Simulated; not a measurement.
**Two runs on C2H8B8**

System: C2H8B8, charge −2.
Method of run A: RKS PBE0-D4/def2-TZVPD.

The geometry comes from this level: PBE-D4/def2-SVPD. Text and figures count atoms from 1; the logs count them from 0 in places.

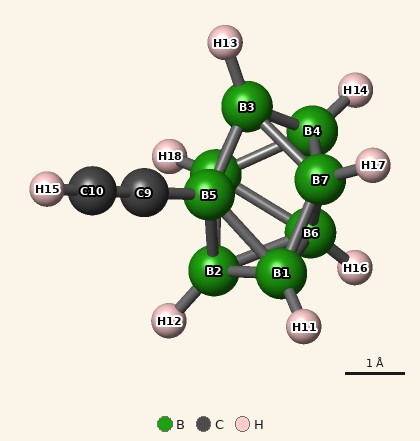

The input geometry (ball-and-stick view, seen at a tilt; atoms are numbered from 1 in the order of the input).

The input, run A:
```yaml
crystal:
  periodic: [false, false, false]
  atoms:
    - {symbol: B, position_ang: [0.819482, -0.552913, 1.204593]}
    - {symbol: B, position_ang: [-0.811037, -0.560786, 1.206219]}
    - {symbol: B, position_ang: [-0.002743, 0.341096, -1.463332]}
    - {symbol: B, position_ang: [0.005113, -1.286588, -1.508555]}
    - {symbol: B, position_ang: [-0.003268, 0.739532, 0.218642]}
    - {symbol: B, position_ang: [0.009029, -1.783391, 0.142433]}
    - {symbol: B, position_ang: [1.267479, -0.511290, -0.465520]}
    - {symbol: B, position_ang: [-1.262675, -0.523381, -0.463107]}
    - {symbol: C, position_ang: [-0.010623, 2.233547, 0.625962]}
    - {symbol: C, position_ang: [-0.017676, 3.431953, 0.948941]}
    - {symbol: H, position_ang: [1.637924, -0.563306, 2.115089]}
    - {symbol: H, position_ang: [-1.627619, -0.579081, 2.118242]}
    - {symbol: H, position_ang: [-0.007634, 1.184205, -2.348817]}
    - {symbol: H, position_ang: [0.007929, -2.052328, -2.465233]}
    - {symbol: H, position_ang: [-0.022886, 4.474242, 1.228335]}
    - {symbol: H, position_ang: [0.015093, -2.985935, 0.405368]}
    - {symbol: H, position_ang: [2.463704, -0.490992, -0.752047]}
    - {symbol: H, position_ang: [-2.459604, -0.514584, -0.747204]}
basis:
  gaussian: {orbitals: def2-TZVPD, initial_orbitals: start.molden}
total_charge: -2
hamiltonian: {xc: pbe0, dispersion: d4}
scf: {omitted_lower_state_checks: [starts]}
output: {orbitals: {seedname: orbitals}}
```

Launched with:
```bash
dft run in.yaml --threads 4 --pin off --events-out ev --progress --plain --max-ram 8704MiB
```

Hardware: 4 threads of AMD EPYC, 149 GiB of memory available, shared host.

Output (run A):
```
Functional definition: PBE0
  parameter a = 0.25
  parameter kappa = 0.804
  parameter beta = 0.06672455060314922
  exchange = (1 - a)*pbe_x(kappa = kappa, mu = beta*pi^2/3) + a*exact_x
  correlation = pbe_c(beta = beta)
these checks for a lower state are left out or cut short: starts
2076 factors; their error is unknown
mean field evaluation 1: about -7471.4748 eV, gradient 3.0e2 eV
mean field evaluation 2: about -7547.0054 eV, gradient 8.2e1 eV
mean field evaluation 4: about -7604.5904 eV, gradient 2.3e1 eV
mean field evaluation 8: about -7606.7131 eV, gradient 5.3e-4 eV
mean field -7606.71307067 eV, -279.5415493318 hartree, gradient 2.4e-5 eV, S^2 0.000000; 0 other end points of the search recorded, 0 dependent functions left out
reference -7606.71313845 eV, -279.5415518228 hartree; 31, 31 occupied and 411, 411 virtual orbitals, 2076 factors
Total energy: -7607.32133339 eV, -279.5639025744 hartree
Checks for a lower state left out: starts
```

The input of run B differs as follows (lines with − go, lines with + come):
```diff
-hamiltonian: {xc: pbe0, dispersion: d4}
+hamiltonian: {xc: r2scan, dispersion: d4}
```

Predict how the results change.

The total energies belong to different models, so their difference says nothing on which is more stable or more accurate. The HOMO goes from 2.81 to 3.62 eV. The LUMO goes from 5.63 to 5.80 eV.

Output (run B):
```
Functional definition: r2SCAN
  parameter k0 = 0.174
  parameter k1 = 0.065
  parameter a1 = 4.9479
  exchange = r2scan_x(k0 = k0, k1 = k1, a1 = a1)
  correlation = r2scan_c
these checks for a lower state are left out or cut short: starts
2076 factors; their error is unknown
mean field evaluation 1: about -7612.0103 eV, gradient 6.0e0 eV
mean field evaluation 2: about -7612.0735 eV, gradient 6.3e-2 eV
mean field evaluation 4: about -7612.0495 eV, gradient 5.8e-4 eV
mean field -7612.04947384 eV, -279.7376585314 hartree, gradient 1.7e-5 eV, S^2 0.000000; 0 other end points of the search recorded, 0 dependent functions left out
reference -7612.04950632 eV, -279.7376597247 hartree; 31, 31 occupied and 411, 411 virtual orbitals, 2076 factors
Total energy: -7612.23004999 eV, -279.7442945823 hartree
Checks for a lower state left out: starts
```

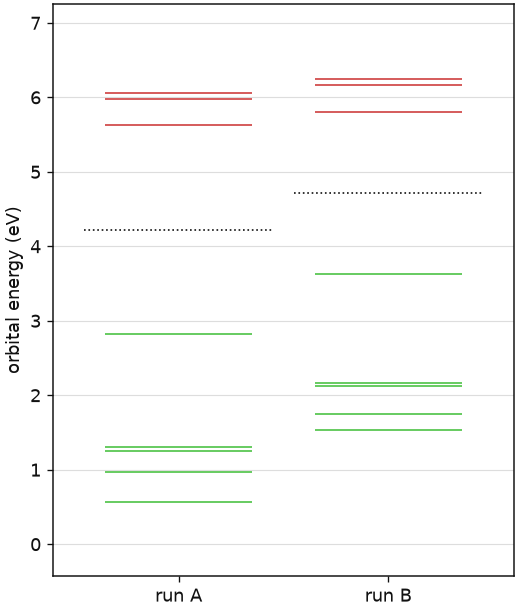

The five highest filled and three lowest empty orbital energies of the two runs; the dotted lines part filled from empty levels. The HOMO–LUMO gap is 2.81 eV in run A and 2.18 eV in run B.

The two runs side by side:

```csv
quantity,run A,run B
outcome,converged,converged
total energy (hartree),−279.563903,−279.744295
HOMO (eV),2.81,3.62
LUMO (eV),5.63,5.80
basis functions,442,442
wall time (shared host),8.5 s,6 s
```

For both runs: The highest filled orbital lies above zero: either the extra electron isn't bound at this level, or the self-interaction error of the functional lifts the level.
